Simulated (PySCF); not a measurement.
**NMR shielding calculation of C₆H₁₀OSi**

- system: C₆H₁₀OSi
- method: GIAO X3LYP/6-31G NMR shielding, non-relativistic, gas phase (PySCF 2.14.0)

The run did not end well. The geometry comes from this level: GFN2-xTB.

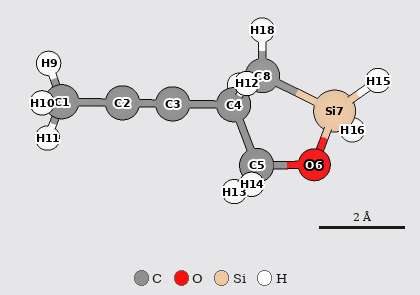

Figure 1. The structure (ball-and-stick view, seen at a tilt; atoms are numbered from 1 in the order of the input).

Outcome

- outcome: not converged
- total energy: −599.008640 hartree
- HOMO: −6.31 eV
- LUMO: 0.66 eV
- dipole moment: 2.83 D
- hardware: 1 CPU thread, shared host
- wall time: 3.2 s
- peak memory: 0.58 GiB

Some settings of this run were drawn to be unusual or wrong. The run did not converge. At least one of its steps failed, so the values that rest on that step are not results.

Input file
```
{"job": {"kind": "nmr", "xc": "X3LYP", "basis": "6-31G", "pop": false, "scf": {"max_cycle": 3}}, "charge": 0, "multiplicity": 1}
C      3.544244    -0.585025     0.272962
C      2.190100    -0.290560    -0.144254
C      1.072250    -0.050122    -0.505041
C     -0.290940     0.253028    -0.889546
C     -1.134395    -1.025188    -1.043782
O     -2.498536    -0.687921    -1.008388
Si    -2.840155     0.699280    -0.211662
C     -1.017860     1.130729     0.141755
H      3.949959     0.251937     0.841034
H      4.175401    -0.758497    -0.598388
H      3.554574    -1.476077     0.900422
H     -0.287094     0.773849    -1.854552
H     -0.915172    -1.719263    -0.224043
H     -0.930721    -1.531238    -1.991495
H     -3.509705     1.605435    -1.138786
H     -3.603416     0.415411     0.999333
H     -0.729677     0.825331     1.149005
H     -0.737616     2.175210     0.029007
```

The first line tells a small driver script what to run in PySCF; the rest is the geometry in Å.

Launch command:
```bash
OMP_NUM_THREADS=1 python <driver script> task.json out
```

Log
```
final grid: 144104 points
cycle   1  E = -598.8862417313  dE =  1.257e+00  |g| = 7.570e-01  |ddm| = 4.181e+00
cycle   2  E = -598.7050982589  dE =  1.811e-01  |g| = 1.231e+00  |ddm| = 3.718e+00
cycle   3  E = -599.0086402505  dE = -3.035e-01  |g| = 1.314e-01  |ddm| = 2.625e+00
SCF not converged, last energy = -599.0086402505
```

Hardware used: one thread of Arm Neoverse V1. The machine was shared with other jobs.
